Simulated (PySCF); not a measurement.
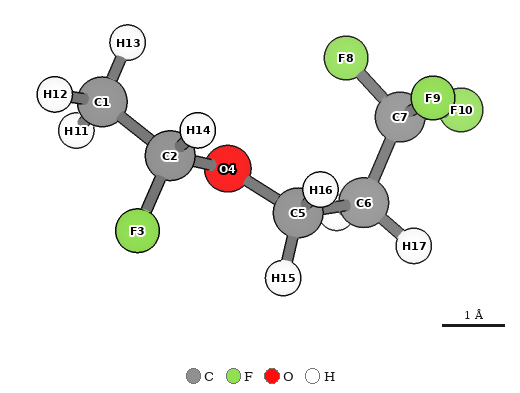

Figure 1. The input geometry (ball-and-stick view, seen at a tilt; atoms are numbered from 1 in the order of the input).

# NMR shielding calculation of C5H8F4O

- system: C5H8F4O
- method: GIAO HF/pcSseg-1 NMR shielding, non-relativistic, IEF-PCM methanol (PySCF 2.14.0)

The geometry comes from this level: GFN2-xTB. Figures and captions count atoms from 1; the log counts them from 0 in places.

**Input file**
```
{"job": {"xc": "HF", "basis": "pcSseg-1", "solvent": "methanol", "kind": "nmr", "pop": false}, "charge": 0, "multiplicity": 1}
C     -2.482621     1.200607    -0.440420
C     -1.742842    -0.011137     0.088695
F     -2.431302    -1.165815    -0.272852
O     -0.481688    -0.050260    -0.450423
C      0.358562    -1.077792     0.042457
C      1.790844    -0.761081    -0.379974
C      2.364990     0.399306     0.411897
F      1.720363     1.553103     0.221804
F      2.345957     0.165618     1.735707
F      3.650157     0.622498     0.089489
H     -2.497531     1.161362    -1.525845
H     -3.500012     1.202781    -0.061316
H     -1.964101     2.098639    -0.121219
H     -1.720602    -0.041051     1.194610
H      0.055191    -2.044193    -0.379223
H      0.283309    -1.135798     1.138059
H      2.435912    -1.623953    -0.212803
H      1.806655    -0.486515    -1.435355
```

The first line tells a small driver script what to run in PySCF; the rest is the geometry in Å.

Machine: 1 CPU thread, shared host.

Run as:
```bash
OMP_NUM_THREADS=1 python <driver script> task.json out
```

**The program's output**
```
final grid: 156640 points
cycle   1  E = -666.2826526704  dE =  2.007e+00  |g| = 1.139e+00  |ddm| = 3.452e+00
cycle   2  E = -666.4908078808  dE = -2.082e-01  |g| = 6.577e-01  |ddm| = 9.062e-01
cycle   3  E = -666.5573111665  dE = -6.650e-02  |g| = 8.545e-02  |ddm| = 3.245e-01
cycle   4  E = -666.5595454437  dE = -2.234e-03  |g| = 2.429e-02  |ddm| = 8.637e-02
cycle   5  E = -666.5597287740  dE = -1.833e-04  |g| = 4.414e-03  |ddm| = 2.827e-02
cycle   6  E = -666.5597382734  dE = -9.499e-06  |g| = 1.183e-03  |ddm| = 7.199e-03
cycle   7  E = -666.5597388716  dE = -5.983e-07  |g| = 4.327e-04  |ddm| = 1.657e-03
cycle   8  E = -666.5597389380  dE = -6.637e-08  |g| = 1.358e-04  |ddm| = 5.329e-04
cycle   9  E = -666.5597389455  dE = -7.483e-09  |g| = 3.759e-05  |ddm| = 2.054e-04
cycle  10  E = -666.5597389461  dE = -5.957e-10  |g| = 1.030e-05  |ddm| = 6.645e-05
converged SCF energy = -666.5597389461

GIAO shielding tensors (ppm)
atom      isotropic    diamagn.    paramagn.     s11        s22        s33       span
  0 C      169.921     246.011     -76.090    152.778    164.645    192.340     39.562
  1 C       89.294     239.957    -150.663     68.853     88.739    110.288     41.435
  2 F      367.941     477.144    -109.203    291.622    398.970    413.232    121.610
  3 O      264.583     405.755    -141.172    202.742    263.585    327.422    124.680
  4 C      133.495     243.416    -109.920    106.680    119.132    174.673     67.993
  5 C      157.305     247.972     -90.667    147.930    155.302    168.683     20.754
  6 C       74.143     239.391    -165.248     65.234     67.771     89.424     24.191
  7 F      297.131     478.414    -181.283    212.269    306.387    372.736    160.467
  8 F      301.875     475.046    -173.171    210.018    312.340    383.267    173.249
  9 F      292.464     468.817    -176.353    202.060    294.350    380.983    178.923
 10 H       30.353      29.382       0.971     26.688     28.767     35.605      8.917
 11 H       30.455      27.332       3.123     26.212     27.623     37.529     11.317
 12 H       30.604      30.100       0.505     25.924     29.490     36.399     10.475
 13 H       26.630      30.860      -4.231     24.153     26.398     29.338      5.185
 14 H       27.838      30.492      -2.654     21.789     28.448     33.276     11.487
 15 H       28.191      31.580      -3.389     23.737     28.944     31.893      8.157
 16 H       29.580      27.516       2.064     24.607     28.122     36.013     11.406
 17 H       29.317      29.663      -0.347     25.335     28.361     34.254      8.918
```

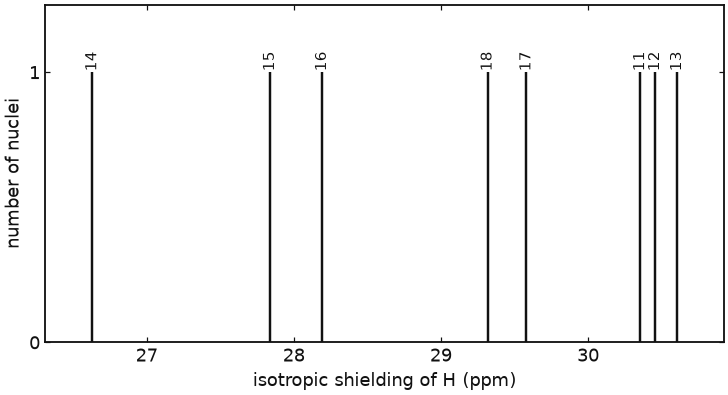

Figure 2. Isotropic shieldings of the hydrogen nuclei in this fixed geometry, labelled by atom number; shielding grows to the right, so chemical shift grows to the left. The least shielded is H14 (26.6 ppm), the most shielded H13 (30.6 ppm).

**Results in brief**

```json
{"quantity": "outcome", "value": "converged"}
{"quantity": "total energy", "value": "−666.559739 hartree"}
{"quantity": "HOMO", "value": "−12.53 eV"}
{"quantity": "LUMO", "value": "4.77 eV"}
{"quantity": "dipole moment", "value": "1.53 D"}
{"quantity": "isotropic shielding, C", "value": "74.1 to 169.9 ppm"}
{"quantity": "isotropic shielding, F", "value": "292.5 to 367.9 ppm"}
{"quantity": "isotropic shielding, O", "value": "264.6 ppm"}
{"quantity": "isotropic shielding, H", "value": "26.6 to 30.6 ppm"}
{"quantity": "wall time", "value": "18 s"}
{"quantity": "peak memory", "value": "1.1 GiB"}
```

Hardware used: one thread of Intel Xeon Platinum 8581C. The machine was shared with other jobs.
